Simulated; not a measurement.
# B3As: a trial structure relaxed

Aim: relax a trial structure of B3As and see where it ends.

Method: DFT PBE, scalar-relativistic, plane waves, PAW.

### Step 1. The starting structure

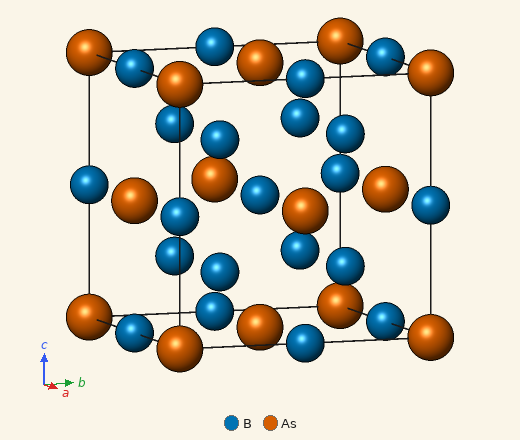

The starting structure, seen slightly off an axis (boron blue, arsenic orange). Atoms on the faces are drawn again on the opposite ones. The cell drawn here is the conventional one.

Coordinates:

```
B As
1.0
     0.00000    3.01422    3.01422
     3.01422    0.00000    3.01422
     3.01422    3.01422    0.00000
B As
3 1
Direct
  0.25000 0.25000 0.25000
  0.75000 0.75000 0.75000
  0.50000 0.50000 0.50000
  0.00000 0.00000 0.00000
```

The cell is invented: random cell by space group and Wyckoff sites (Fm-3m, No. 225). Lengths come from tabulated atomic sizes and are only a guess.

### Step 2. A first look at the guess

The input, input.yaml:

```yaml
crystal:
  lattice:
    - [0.0, 3.01421933, 3.01421933]
    - [3.01421933, 0.0, 3.01421933]
    - [3.01421933, 3.01421933, 0.0]
  atoms:
    - { symbol: B, position: [0.25, 0.25, 0.25] }
    - { symbol: B, position: [0.75, 0.75, 0.75] }
    - { symbol: B, position: [0.5, 0.5, 0.5] }
    - { symbol: As, position: [0.0, 0.0, 0.0] }
basis:
  ecutwfc: 420
kpoints:
  mp_grid: { grid: [6, 6, 6] }
hamiltonian:
  xc: pbe
scf:
  occupations: { method: gaussian, width: 0.1 }
  lower_state_search: "off"
output:
  forces: true
  stress: true
  eigenvalues: true
```

Command:

```
$ dft run input.yaml --threads 1 --pin off --max-ram 2560MiB --backend cpu --events-out ev --progress --plain --runs-dir out
```

The log of the run, shortened:

```text
[...]
SCF converged after 6 iterations
Free energy (F): -5314.606444 eV
[...]
E sigma→0 (E₀):  -5314.594517 eV
Entropy (-TS):   -0.023854 eV (-5.964 meV/atom)
Fermi energy:    7.778346 eV
[...]
--- Forces (eV/Å), atoms counted from 1 ---
  atom   1  B      0.00000000    -0.00000000     0.00000000
  atom   2  B      0.00000000     0.00000000     0.00000000
  atom   3  B      0.00000000    -0.00000000     0.00000000
  atom   4  As    -0.00000000     0.00000000     0.00000000
[...]
--- Stress (GPa, compression-positive) ---
      -21.513563       0.000000      -0.000000
        0.000000     -21.513563      -0.000000
       -0.000000       0.000000     -21.513563
  P = ⅓ Tr σ = -21.5136 GPa (-215.136 kbar)
--- Band table (eV; the first three rows and the last of 16) ---
  k-point 0: bands = ["-28.6775", "-28.6775", "-28.6775", "-28.6757", "-28.6757", "-5.7868", "2.8579", "5.2067", "5.9000", "5.9000", "5.9000", "6.6636", "6.6636", "6.6636", "7.8663", "7.8663", "7.8663", "8.1173", "14.9243", "14.9243"]
[...]
```

Run time: 3.5 s. Hardware: 1 thread of Intel Xeon at 2.50GHz (Skylake/Cascade Lake), shared host; peak memory 0.33 GiB.

The probe gives pressure -21.5 GPa, largest force 0.00 eV/Å, gap on this mesh none (metal). A cheap, loose relaxation comes first.

### Step 3. A loose first relaxation

input.yaml, as its differences from that of step 2:

```diff
@@ -23 +23,6 @@
   eigenvalues: true
+relax:
+  adjacent_minimum: "off"
+  f_tol: 0.04
+  max_steps: 70
+  cell: { stress_tol: 0.4 }
```

Command:

```
$ dft run input.yaml --threads 1 --pin off --max-ram 2560MiB --backend cpu --events-out ev --progress --plain --runs-dir out
```

The log of the run:

```text
Warning: RAYON_NUM_THREADS=1 ignored (pool sized by the plan → 1); use --threads N
Engine: dft, x86_64-unknown-linux-gnu
Pseudopotentials: kind: paw
Pseudopotential: B, paw, valence charge 3, recommended cutoff 420 eV (normal), B.paw
Pseudopotential: As, paw, valence charge 15, recommended cutoff 420 eV (normal), As.paw
Functional definition: PBE
  parameter kappa = 0.804
  parameter beta = 0.06672455060314922
  exchange = pbe_x(kappa = kappa, mu = beta*pi^2/3)
  correlation = pbe_c(beta = beta)
Crystal: 4 atoms, lattice volume = 54.771 Å³
Basis set: ecut = 420 eV, 1067 PW (Γ), exchange–correlation on 60×60×60 points (8 copies of the dense FFT grid, shifted against one another)
Bands: 16, of which v1, the nominal top of the filled ones, is band 12 counted from 1 (11 counted from 0)
Symmetry: 48 space group operations
Space group: Fm-3m (ITA 225), of the structure as read, at distance tolerance 3.8e-5 Å
k-points: 16 of 216
Non-local potential: B, projectors of the file, l = 0: 2, l = 1: 2, l = 2: 1
Non-local potential: As, projectors of the file, l = 0: 2, l = 1: 2, l = 2: 3, l = 3: 1
PAW form: soft (Blöchl's): semilocal exchange-correlation on the pseudo side does not see the compensation charge
PAW one-centre angular grid: B, 110 points (default); XC on 64 Gauss nodes
PAW one-centre angular grid: As, 590 points (default); XC on 64 Gauss nodes
Initial density: superposition of atomic densities (neutral atoms: chi_scale 0, normalization atom), corrected by the library's trained network
Initial wavefunctions: pseudopotential atomic-orbital guess
Functional: x = pbe(κ = 0.804, μ = 0.2195149727645171), c = pbe(β = 0.06672455060314922)
SCF iter   1: F=—  HF=-5314.606241 eV  |F-HF|=—  |Δ(HF+E_count)|=         —  Δρ=1.75e-3  dr2=2.06e-3  ethr=1.77e-3  ⟨swp⟩=5.9  Hψ=2580  notcnv=0
automatic band count: the SCF goes on with 20 bands, as 16 were too few: the levels above may hold too much charge
preconditioner: auto → none  [insulator: Δε(μ)=0.212 eV  Ē_g=8.762 eV  σ=0.100 eV  W_gap=0.65  n_scr=14 (ndim 8)  ℏωp=18.8 eV  f_vac=0.000  D(μ)=4.77/eV (n_scr^D=58)  ε∞_Penn≈5.6]
SCF iter   2: F=—  HF=-5314.606281 eV  |F-HF|=—  |Δ(HF+E_count)|=   4.01e-5  Δρ=8.08e-4  dr2=3.70e-4  ethr=8.60e-6  ⟨swp⟩=2.0  Hψ=510  notcnv=0
SCF iter   3: F=—  HF=-5314.606443 eV  |F-HF|=—  |Δ(HF+E_count)|=   1.62e-4  Δρ=1.07e-4  dr2=4.91e-6  ethr=1.54e-6  ⟨swp⟩=2.3  Hψ=395  notcnv=0
SCF iter   4: F=—  HF=-5314.606444 eV  |F-HF|=—  |Δ(HF+E_count)|=   9.57e-7  Δρ=3.34e-5  dr2=3.32e-7  ethr=2.05e-8  ⟨swp⟩=2.0  Hψ=485  notcnv=0
iter 5 did not close the SCF: its close was put off for the readings that it lacked (scf_convergence_deferred on its scf_iter line)
SCF iter   5: F=-5314.606444 eV  HF=-5314.606444 eV  |F-HF|=8.67e-9  |Δ(HF+E_count)|=   2.98e-7  Δρ=4.34e-6  dr2=1.24e-8  ethr=1.38e-9  ⟨swp⟩=3.0  Hψ=547  notcnv=0
SCF iter   6: F=-5314.606444 eV  HF=-5314.606444 eV  |F-HF|=8.20e-10  |Δ(HF+E_count)|=   1.12e-9  Δρ=1.18e-6  dr2=5.23e-10  ethr=5.15e-11  ⟨swp⟩=3.9  Hψ=1158  notcnv=0
SCF 1 converged in 6 iterations: F = -5314.606444 eV  dr2 = 5.23e-10
relax step   1: F+E_penalty+E_count = -5314.60644437 eV  Δ(F+E_penalty+E_count) = +0.000e0 eV  max|allowed force component| = 8.095e-18 eV/Å  Δτ_max = 0.0000 Å  P = -21.514 GPa  Ω = 54.771 Å³  (6 SCF iters, dr2 threshold 1.00e-7 eV, accepted)
Crystal: 4 atoms, lattice volume = 47.145 Å³
Basis set: ecut = 420 eV, 941 PW (Γ), exchange–correlation on 60×60×60 points (8 copies of the dense FFT grid, shifted against one another)
Bands: 20, of which v1, the nominal top of the filled ones, is band 12 counted from 1 (11 counted from 0)
Initial density: handed on by an earlier stage of this run
Initial wavefunctions: those handed on with the density
iter 1 solved again at ethr=1.18e-4 eV; its pass at ethr=3.10e-3 eV (dr2=2.83e-2 eV) is discarded
SCF iter   1: F=—  HF=-5315.584084 eV  |F-HF|=—  |Δ(HF+E_count)|=         —  Δρ=6.11e-3  dr2=2.85e-2  ethr=1.18e-4  ⟨swp⟩=1.1  Hψ=1920  notcnv=0
preconditioner: auto → Kerker (q_TF=auto, 2.438 Å⁻¹)  [metal: Δε(μ)=0.042 eV  Ē_g=9.678 eV  σ=0.100 eV  W_gap=0.23  n_scr=14 (ndim 8)  ℏωp=20.2 eV  f_vac=0.000  D(μ)=2.82/eV (n_scr^D=26)]
SCF iter   2: F=—  HF=-5315.576958 eV  |F-HF|=—  |Δ(HF+E_count)|=   7.13e-3  Δρ=2.70e-3  dr2=5.49e-3  ethr=1.18e-4  ⟨swp⟩=1.2  Hψ=334  notcnv=0
SCF iter   3: F=—  HF=-5315.575478 eV  |F-HF|=—  |Δ(HF+E_count)|=   1.48e-3  Δρ=5.42e-4  dr2=1.36e-4  ethr=2.29e-5  ⟨swp⟩=2.9  Hψ=526  notcnv=0
SCF iter   4: F=—  HF=-5315.575444 eV  |F-HF|=—  |Δ(HF+E_count)|=   3.41e-5  Δρ=2.74e-4  dr2=1.70e-5  ethr=5.67e-7  ⟨swp⟩=2.1  Hψ=497  notcnv=0
SCF iter   5: F=—  HF=-5315.575448 eV  |F-HF|=—  |Δ(HF+E_count)|=   4.34e-6  Δρ=3.37e-5  dr2=4.16e-7  ethr=7.08e-8  ⟨swp⟩=2.4  Hψ=526  notcnv=0
SCF iter   6: F=-5315.575448 eV  HF=-5315.575448 eV  |F-HF|=6.95e-9  |Δ(HF+E_count)|=   3.83e-8  Δρ=7.55e-6  dr2=1.75e-8  ethr=1.67e-9  ⟨swp⟩=4.5  Hψ=1175  notcnv=0
SCF 2 converged in 6 iterations: F = -5315.575448 eV  dr2 = 1.75e-8
relax step   2: F+E_penalty+E_count = -5315.57544817 eV  Δ(F+E_penalty+E_count) = -9.690e-1 eV  max|allowed force component| = 5.435e-17 eV/Å  Δτ_max = 0.0000 Å  P = -17.838 GPa  Ω = 47.145 Å³  energy of the carried Pulay correction = +4.542e-3 eV  (6 SCF iters, dr2 threshold 4.00e-7 eV, accepted)
Crystal: 4 atoms, lattice volume = 40.262 Å³
Basis set: ecut = 420 eV, 749 PW (Γ), exchange–correlation on 60×60×60 points (8 copies of the dense FFT grid, shifted against one another)
iter 1 solved again at ethr=1.59e-4 eV; its pass at ethr=3.10e-3 eV (dr2=3.82e-2 eV) is discarded
SCF iter   1: F=—  HF=-5316.145218 eV  |F-HF|=—  |Δ(HF+E_count)|=         —  Δρ=8.32e-3  dr2=3.84e-2  ethr=1.59e-4  ⟨swp⟩=1.1  Hψ=1913  notcnv=0
preconditioner: auto → none  [insulator: Δε(μ)=0.206 eV  Ē_g=10.892 eV  σ=0.100 eV  W_gap=0.79  n_scr=14 (ndim 8)  ℏωp=21.9 eV  f_vac=0.000  D(μ)=0.68/eV (n_scr^D=0)  ε∞_Penn≈5.0]
SCF iter   2: F=—  HF=-5316.133272 eV  |F-HF|=—  |Δ(HF+E_count)|=   1.19e-2  Δρ=3.07e-3  dr2=4.68e-3  ethr=1.59e-4  ⟨swp⟩=2.2  Hψ=470  notcnv=0
SCF iter   3: F=—  HF=-5316.131746 eV  |F-HF|=—  |Δ(HF+E_count)|=   1.53e-3  Δρ=2.74e-4  dr2=1.23e-5  ethr=1.95e-5  ⟨swp⟩=2.1  Hψ=410  notcnv=0
SCF iter   4: F=—  HF=-5316.131760 eV  |F-HF|=—  |Δ(HF+E_count)|=   1.41e-5  Δρ=6.98e-5  dr2=1.76e-6  ethr=5.11e-8  ⟨swp⟩=2.0  Hψ=518  notcnv=0
iter 5 did not close the SCF: its close was put off for the readings that it lacked (scf_convergence_deferred on its scf_iter line)
SCF iter   5: F=-5316.131757 eV  HF=-5316.131757 eV  |F-HF|=4.24e-9  |Δ(HF+E_count)|=   2.54e-6  Δρ=6.44e-6  dr2=7.80e-9  ethr=7.32e-9  ⟨swp⟩=2.0  Hψ=510  notcnv=0
SCF iter   6: F=-5316.131757 eV  HF=-5316.131757 eV  |F-HF|=8.28e-11  |Δ(HF+E_count)|=   1.04e-9  Δρ=1.44e-6  dr2=3.76e-10  ethr=3.25e-11  ⟨swp⟩=1.3  Hψ=921  notcnv=0
SCF 3 converged in 6 iterations: F = -5316.131757 eV  dr2 = 3.76e-10
relax step   3: F+E_penalty+E_count = -5316.13175720 eV  Δ(F+E_penalty+E_count) = -5.563e-1 eV  max|allowed force component| = 6.303e-17 eV/Å  Δτ_max = 0.0000 Å  P = -5.499 GPa  Ω = 40.262 Å³  energy of the carried Pulay correction = +9.271e-3 eV  (6 SCF iters, dr2 threshold 4.00e-7 eV, accepted)
Crystal: 4 atoms, lattice volume = 37.808 Å³
Basis set: ecut = 420 eV, 725 PW (Γ), exchange–correlation on 60×60×60 points (8 copies of the dense FFT grid, shifted against one another)
iter 1 solved again at ethr=2.67e-5 eV; its pass at ethr=3.10e-3 eV (dr2=6.41e-3 eV) is discarded
SCF iter   1: F=—  HF=-5316.156344 eV  |F-HF|=—  |Δ(HF+E_count)|=         —  Δρ=3.69e-3  dr2=6.47e-3  ethr=2.67e-5  ⟨swp⟩=1.3  Hψ=1868  notcnv=0
preconditioner: auto → none  [insulator: Δε(μ)=0.330 eV  Ē_g=11.443 eV  σ=0.100 eV  W_gap=0.91  n_scr=14 (ndim 8)  ℏωp=22.6 eV  f_vac=0.000  D(μ)=0.49/eV (n_scr^D=0)  ε∞_Penn≈4.9]
SCF iter   2: F=—  HF=-5316.154365 eV  |F-HF|=—  |Δ(HF+E_count)|=   1.98e-3  Δρ=1.42e-3  dr2=8.56e-4  ethr=2.67e-5  ⟨swp⟩=2.0  Hψ=380  notcnv=0
SCF iter   3: F=—  HF=-5316.154108 eV  |F-HF|=—  |Δ(HF+E_count)|=   2.57e-4  Δρ=1.25e-4  dr2=2.28e-6  ethr=3.57e-6  ⟨swp⟩=2.1  Hψ=408  notcnv=0
SCF iter   4: F=—  HF=-5316.154111 eV  |F-HF|=—  |Δ(HF+E_count)|=   2.99e-6  Δρ=2.01e-5  dr2=1.46e-7  ethr=9.49e-9  ⟨swp⟩=2.0  Hψ=514  notcnv=0
iter 5 did not close the SCF: its close was put off for the readings that it lacked (scf_convergence_deferred on its scf_iter line)
SCF iter   5: F=-5316.154110 eV  HF=-5316.154110 eV  |F-HF|=1.12e-10  |Δ(HF+E_count)|=   4.51e-7  Δρ=4.29e-6  dr2=3.00e-9  ethr=6.06e-10  ⟨swp⟩=2.0  Hψ=518  notcnv=0
SCF iter   6: F=-5316.154110 eV  HF=-5316.154110 eV  |F-HF|=3.27e-11  |Δ(HF+E_count)|=  4.81e-10  Δρ=8.45e-7  dr2=1.16e-10  ethr=1.25e-11  ⟨swp⟩=1.0  Hψ=753  notcnv=0
SCF 4 converged in 6 iterations: F = -5316.154110 eV  dr2 = 1.16e-10
relax step   4: F+E_penalty+E_count = -5316.15411019 eV  Δ(F+E_penalty+E_count) = -2.235e-2 eV  max|allowed force component| = 4.221e-17 eV/Å  Δτ_max = 0.0000 Å  P = +3.319 GPa  Ω = 37.808 Å³  energy of the carried Pulay correction = +1.113e-2 eV  (6 SCF iters, dr2 threshold 4.00e-7 eV, accepted)
Crystal: 4 atoms, lattice volume = 38.616 Å³
iter 1 solved again at ethr=3.35e-6 eV; its pass at ethr=3.10e-3 eV (dr2=8.05e-4 eV) is discarded
SCF iter   1: F=—  HF=-5316.162199 eV  |F-HF|=—  |Δ(HF+E_count)|=         —  Δρ=1.30e-3  dr2=8.35e-4  ethr=3.35e-6  ⟨swp⟩=2.0  Hψ=1736  notcnv=0
preconditioner: auto → none  [insulator: Δε(μ)=0.297 eV  Ē_g=11.278 eV  σ=0.100 eV  W_gap=0.90  n_scr=14 (ndim 8)  ℏωp=22.4 eV  f_vac=0.000  D(μ)=0.50/eV (n_scr^D=0)  ε∞_Penn≈4.9]
SCF iter   2: F=—  HF=-5316.161947 eV  |F-HF|=—  |Δ(HF+E_count)|=   2.51e-4  Δρ=5.03e-4  dr2=1.13e-4  ethr=3.35e-6  ⟨swp⟩=1.8  Hψ=367  notcnv=0
SCF iter   3: F=—  HF=-5316.161915 eV  |F-HF|=—  |Δ(HF+E_count)|=   3.24e-5  Δρ=4.54e-5  dr2=3.42e-7  ethr=4.69e-7  ⟨swp⟩=2.0  Hψ=404  notcnv=0
iter 4 did not close the SCF: its close was put off for the readings that it lacked (scf_convergence_deferred on its scf_iter line)
SCF iter   4: F=-5316.161915 eV  HF=-5316.161915 eV  |F-HF|=1.24e-8  |Δ(HF+E_count)|=   2.60e-7  Δρ=3.15e-6  dr2=6.20e-9  ethr=1.42e-9  ⟨swp⟩=2.6  Hψ=478  notcnv=0
iter 5 did not close the SCF: its close was put off for the readings that it lacked (scf_convergence_deferred on its scf_iter line)
SCF iter   5: F=-5316.161915 eV  HF=-5316.161915 eV  |F-HF|=1.50e-9  |Δ(HF+E_count)|=   4.00e-9  Δρ=8.40e-7  dr2=1.92e-10  ethr=2.58e-11  ⟨swp⟩=2.0  Hψ=517  notcnv=0
SCF iter   6: F=-5316.161915 eV  HF=-5316.161915 eV  |F-HF|=9.09e-12  |Δ(HF+E_count)|=  7.01e-10  Δρ=2.29e-7  dr2=7.23e-12  ethr=1.00e-12  ⟨swp⟩=1.0  Hψ=900  notcnv=0
SCF 5 converged in 6 iterations: F = -5316.161915 eV  dr2 = 7.23e-12
relax step   5: F+E_penalty+E_count = -5316.16191537 eV  Δ(F+E_penalty+E_count) = -7.805e-3 eV  max|allowed force component| = 5.551e-17 eV/Å  Δτ_max = 0.0000 Å  P = +0.082 GPa  Ω = 38.616 Å³  energy of the carried Pulay correction = +1.051e-2 eV  (6 SCF iters, dr2 threshold 4.00e-7 eV, accepted)
Basis set: ecut = 420 eV, 749 PW (Γ), exchange–correlation on 54×54×54 points (8 copies of the dense FFT grid, shifted against one another)
Initial wavefunctions: pseudopotential atomic-orbital guess (no wavefunctions were taken with the density)
iter 1 solved again at ethr=1.89e-8 eV; its pass at ethr=3.10e-3 eV (dr2=4.53e-6 eV) is discarded
SCF iter   1: F=—  HF=-5316.157364 eV  |F-HF|=—  |Δ(HF+E_count)|=         —  Δρ=2.72e-4  dr2=2.94e-6  ethr=1.89e-8  ⟨swp⟩=2.8  Hψ=2210  notcnv=0
preconditioner: auto → none  [insulator: Δε(μ)=0.296 eV  Ē_g=11.274 eV  σ=0.100 eV  W_gap=0.90  n_scr=14 (ndim 8)  ℏωp=22.4 eV  f_vac=0.000  D(μ)=0.50/eV (n_scr^D=0)  ε∞_Penn≈4.9]
SCF iter   2: F=—  HF=-5316.157378 eV  |F-HF|=—  |Δ(HF+E_count)|=   1.41e-5  Δρ=1.42e-4  dr2=1.03e-6  ethr=1.22e-8  ⟨swp⟩=2.0  Hψ=518  notcnv=0
SCF iter   3: F=—  HF=-5316.157381 eV  |F-HF|=—  |Δ(HF+E_count)|=   3.50e-6  Δρ=4.24e-5  dr2=7.91e-8  ethr=4.28e-9  ⟨swp⟩=2.0  Hψ=428  notcnv=0
iter 4 did not close the SCF: its close was put off for the readings that it lacked (scf_convergence_deferred on its scf_iter line)
SCF iter   4: F=-5316.157382 eV  HF=-5316.157382 eV  |F-HF|=1.55e-9  |Δ(HF+E_count)|=   5.23e-7  Δρ=3.46e-6  dr2=1.49e-9  ethr=3.30e-10  ⟨swp⟩=2.0  Hψ=519  notcnv=0
iter 5 did not close the SCF: its close was put off for the readings that it lacked (scf_convergence_deferred on its scf_iter line)
SCF iter   5: F=-5316.157382 eV  HF=-5316.157382 eV  |F-HF|=2.73e-12  |Δ(HF+E_count)|=   1.71e-9  Δρ=1.27e-7  dr2=1.43e-12  ethr=6.21e-12  ⟨swp⟩=2.9  Hψ=539  notcnv=0
SCF iter   6: F=-5316.157382 eV  HF=-5316.157382 eV  |F-HF|=0.00e0  |Δ(HF+E_count)|=  3.64e-12  Δρ=1.30e-8  dr2=1.54e-14  ethr=1.00e-12  ⟨swp⟩=1.9  Hψ=753  notcnv=0
SCF 6 converged in 6 iterations: F = -5316.157382 eV  dr2 = 1.54e-14
relax step   6: F+E_penalty+E_count = -5316.15738181 eV  Δ(F+E_penalty+E_count) = +4.534e-3 eV  max|allowed force component| = 5.146e-17 eV/Å  Δτ_max = 0.0000 Å  P = -0.004 GPa  Ω = 38.616 Å³  stress off target by 3.88e-3 GPa  SCF on the basis re-selected at this cell (its energy is not comparable with the rows above)  (6 SCF iters)
basis re-selected at this cell: Δ(F+E_penalty+E_count) = +4.534e-3 eV, ΔP = -0.086 GPa vs the last step (what re-selecting the basis moved, of the pressure what is left beyond the Pulay correction that the steps carried, after the strain that the cell walked since its last selection, with what the two solves' SCF thresholds leave and, on support functions, any second-order correction that the steps lacked; it is no measure of the basis error at this ecutwfc). The dense FFT grid was sized anew with the basis: this SCF ran on 27×27×27 points, the steps before it on 30×30×30, so part of this shift can come from that change (see relax.cell in the input reference). This SCF's stress stands 3.88e-3 GPa from its target on what of the cell is left free (relax.cell.stress_tol is 4.00e-1 GPa) and its largest allowed force component is 5.15e-17 eV/Å (relax.f_tol is 4.00e-2 eV/Å): within both
SCF converged after 6 iterations
Free energy (F): -5316.157382 eV
Harris-Foulkes:  -5316.157382 eV  (|F-HF|=0.00e0)
Internal energy: -5316.154861 eV  (E = F + TS)
E sigma→0 (E₀):  -5316.156121 eV
Entropy (-TS):   -0.002521 eV (-0.630 meV/atom)
Fermi energy:    12.675060 eV
--- Per-component energies (eV) ---
  E_band       = -152.668786
  E_kinetic    = 229.462430
  E_local      = -1678.259726  (includes V_loc(G=0)·N_el)
  E_nonlocal   = -629.376934
  E_hartree    = 945.421246
  E_xc         = -171.909751
  E_vxc        = -189.104742  (∫ρ·V_xc dr)
  E_paw        = -2070.743493  (= ΣΔE_a)
  E_vpaw       = 223.767688  (= ΣTr[D̂ρ^β])
  E_aug_tail   = 0.000006  (compensation charges beyond the density's cutoff)
  E_ewald      = -1940.748637
  E_smearing   = -0.002521  (= −TS)
  E_closure    = 0.000000  (closes the sum)
  Σ components = -5316.157382   (vs F -5316.157382, Δ=0.00e0)
--- Forces (eV/Å), atoms counted from 1 ---
  atom   1  B      0.00000000    -0.00000000     0.00000000
  atom   2  B     -0.00000000     0.00000000    -0.00000000
  atom   3  B      0.00000000    -0.00000000    -0.00000000
  atom   4  As    -0.00000000     0.00000000     0.00000000
  max |Σ_I F_I| component: 9.25e-18 eV/Å
--- Stress (GPa, compression-positive) ---
       -0.003879      -0.000000      -0.000000
       -0.000000      -0.003879      -0.000000
       -0.000000      -0.000000      -0.003879
  P = ⅓ Tr σ = -0.0039 GPa (-0.039 kbar)
--- Band table (eV; the first three rows and the last of 16) ---
  k-point 0: bands = ["-23.9388", "-23.9388", "-23.9388", "-23.9284", "-23.9284", "-3.9759", "9.4543", "9.9951", "9.9951", "9.9951", "10.4164", "10.4164", "10.4164", "11.2904", "12.3948", "12.3948", "12.3948", "16.2954", "19.9252", "19.9252"]
  k-point 1: bands = ["-23.9385", "-23.9382", "-23.9382", "-23.9284", "-23.9284", "-3.6030", "5.9706", "8.9396", "8.9396", "9.3299", "11.3596", "11.3596", "11.6896", "12.0313", "12.3815", "12.3815", "14.9262", "17.4446", "21.5409", "21.5409"]
  k-point 2: bands = ["-23.9381", "-23.9372", "-23.9372", "-23.9283", "-23.9283", "-2.5247", "2.6183", "8.4301", "8.4301", "8.8924", "10.0419", "10.0419", "10.8286", "13.9588", "14.9753", "14.9753", "18.8008", "19.3160", "20.7246", "21.2705"]
  k-point 15: bands = ["-23.9388", "-23.9356", "-23.9340", "-23.9298", "-23.9273", "-0.1594", "2.1430", "3.4377", "3.5838", "9.1441", "9.7578", "13.4962", "13.6050", "16.6897", "17.4815", "17.4949", "18.3484", "20.1083", "20.9778", "21.4113"]
--- Relaxed structure (5 steps of the walk, 5 accepted, 1 SCFs on fresh bases) ---
  F+E_penalty+E_count = -5316.15738181 eV   max|allowed force component| = 5.146e-17 eV/Å   (the final SCF, on the basis selected at the relaxed cell)
  cell:  # Å, volume = 38.6160 Å³
    - [-2.4585170401108726e-33, 2.6827442485332584, 2.6827442485332584]
    - [2.6827442485332584, -3.146392196074277e-33, 2.6827442485332584]
    - [2.6827442485332584, 2.6827442485332584, 2.547686016447792e-35]
  atoms:
    - { symbol: B, position: [0.24999999999999997, 0.24999999999999997, 0.24999999999999997] }
    - { symbol: B, position: [0.75, 0.75, 0.75] }
    - { symbol: B, position: [0.49999999999999994, 0.49999999999999994, 0.49999999999999994] }
    - { symbol: As, position: [-7.772829525683248e-34, 7.178807392870335e-34, 6.417976523882368e-34] }
```

Run time: 16 s. Hardware: 1 thread of Intel Xeon at 2.50GHz (Skylake/Cascade Lake), shared host; peak memory 0.34 GiB.

The steps of the relaxation:

| step | energy from step 1 (eV/cell) | largest force component (eV/Å) | pressure (GPa) | volume (Å³) |
| --- | --- | --- | --- | --- |
| 1 | 0.0000 | 0.0000 | -21.51 | 54.77 |
| 2 | -0.9690 | 0.0000 | -17.84 | 47.15 |
| 3 | -1.5253 | 0.0000 | -5.50 | 40.26 |
| 4 | -1.5477 | 0.0000 | 3.32 | 37.81 |
| 5 | -1.5555 | 0.0000 | 0.08 | 38.62 |
| 6 | -1.5509 | 0.0000 | 0.00 | 38.62 |

Step 1 is the start. Step 6 repeats the geometry before it on a plane-wave basis chosen anew for that cell, so its energy need not be comparable with the rows above.

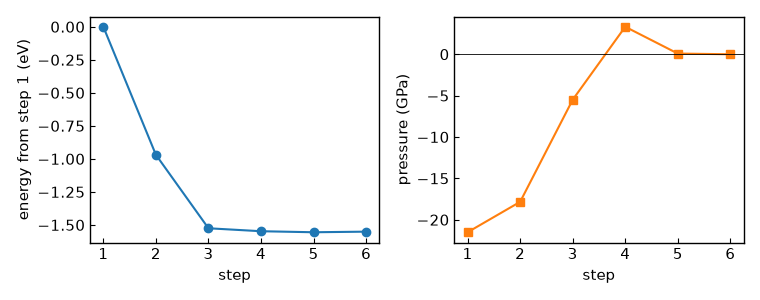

Energy and pressure along the relaxation.

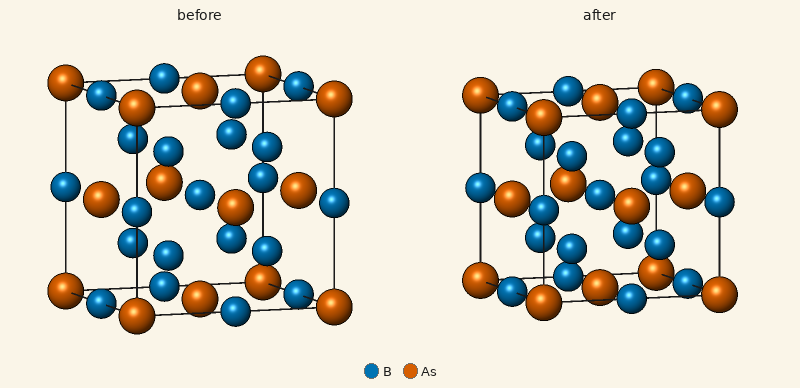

The structure before (left) and after (right) the relaxation, drawn at the same scale.

Lengths and angles in the start's conventional setting:

|  | before | after | change |
| --- | --- | --- | --- |
| a (Å) | 6.028 | 5.365 | -11.0 % |
| b (Å) | 6.028 | 5.365 | -11.0 % |
| c (Å) | 6.028 | 5.365 | -11.0 % |
| volume (Å³/atom) | 13.69 | 9.65 | -29.5 % |
| shortest distance (Å) | 2.610 | 2.323 | -11.0 % |
| space group (0.01 Å) | Fm-3m | Fm-3m | same |

The run keeps the 48 symmetry operations of the start, so it could not have lowered the symmetry.

[end of part 1 of 2]
